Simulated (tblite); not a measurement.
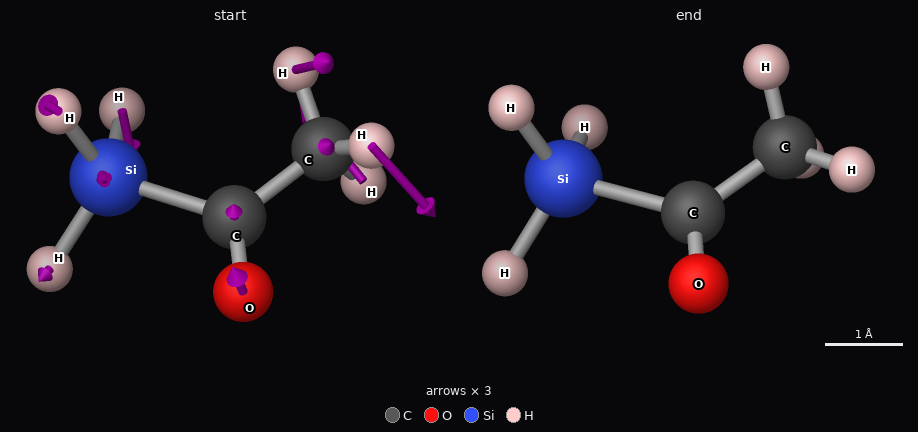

The structure of C₂H₆OSi before (left) and after (right) a relaxation, at one scale. The purple arrows give the displacements, magnified 3 times.

Style: ball-and-stick. Shown at a tilt.

Theory: GFN2-xTB geometry optimisation, gas phase (tblite). 

### Describe what moved and what it gained.

After 58 geometry steps the energy has fallen by 0.201 eV. The largest move after the best rigid fit is that of an H atom, 0.50 Å. By element the largest moves are H 0.50 Å, O 0.18 Å, C 0.09 Å, Si 0.08 Å. Among the contacts that change: C–Si 1.854 → 1.927 Å, C–H 1.120 → 1.088 Å, H–Si 1.494 → 1.464 Å, H–Si 1.445 → 1.457 Å. Among the angles between lasting bonds that change: C–C–H 104.5° → 111.3°, H–C–H 114.0° → 107.9°, H–C–H 104.9° → 110.1°. Among other motions, groups turn about C–C by about 30°. Cost: 0.56 s on 1 thread of Intel(R) Xeon(R) Processor @ 2.50GHz, on a shared host.
